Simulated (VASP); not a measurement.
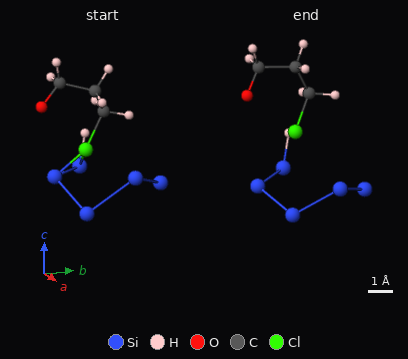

The structure of a slab of composition Si48H23C3ClO before (left) and after (right) a relaxation, at one scale.

A ball-and-stick model of the atoms within 5.8 Å of the atom that moves most (axes of the cell of the calculation, outlined in the plane, without the vacuum (origin shifted)), seen slightly off an axis.

The run lets the atoms move in a fixed cell. 24 atoms are held fixed.

All numbers below come from Kohn-Sham DFT of a periodic cell, PBE with D3(BJ), VASP PAW PBE potentials, recommended in VASP 6.6.1.

The input:
```
ALGO = Fast
EDIFF = 1E-6
EDIFFG = -0.03
ENCUT = 400
GGA = PE
IBRION = 2
ISIF = 2
ISMEAR = 0
ISYM = 0
IVDW = 12
LASPH = True
LCHARG = False
LREAL = Auto
LWAVE = False
NCORE = 4
NELM = 80
NSW = 120
PREC = Accurate
SIGMA = 0.05
```

Command:
```bash
cat potpaw_PBE.64/Si/POTCAR potpaw_PBE.64/H/POTCAR potpaw_PBE.64/O/POTCAR potpaw_PBE.64/C/POTCAR potpaw_PBE.64/Cl/POTCAR > POTCAR
mpirun -np 8 vasp_gam > vasp.out
```

Question: Describe what moved and what it gained.

Answer: The run was cut off at its time limit before the relaxation converged, so the last structure is only a point on the way. The largest move is that of an H atom, 1.46 Å along the normal (+c). By element the largest moves are H 1.46 Å, Cl 1.35 Å, C 1.05 Å, O 0.49 Å, Si 0.48 Å. The cell doesn't change. Near-neighbour distances that change, for instance: Cl–Si 2.121 → 3.568 Å, Cl–Si 1.744 → 3.045 Å, Si–Si 2.605 → 2.343 Å, Si–Si 2.412 → 2.278 Å. Near contacts open, among them: Cl–Si (1.74 → 3.05 Å), Cl–Si (2.12 → 3.57 Å). Among the angles between lasting bonds that change: H–C–O 105.3° → 111.1°, H–C–C 109.4° → 104.2°, H–C–O 110.8° → 114.8°. After 55 geometry steps the energy has fallen by 7.270 eV per cell of the calculation. The largest force component goes from 11 to 0.42 eV/Å. At step 1 the optimiser overshot: the energy rose above the start, and later steps came back.

Run time: the PBE+D3(BJ) relaxation behind this (76 atoms in its input) was stopped at its time limit after 70 min of wall time on 8 MPI ranks of Intel Xeon Platinum 8559C (Emerald Rapids). The host was shared with other jobs, which can slow a run.
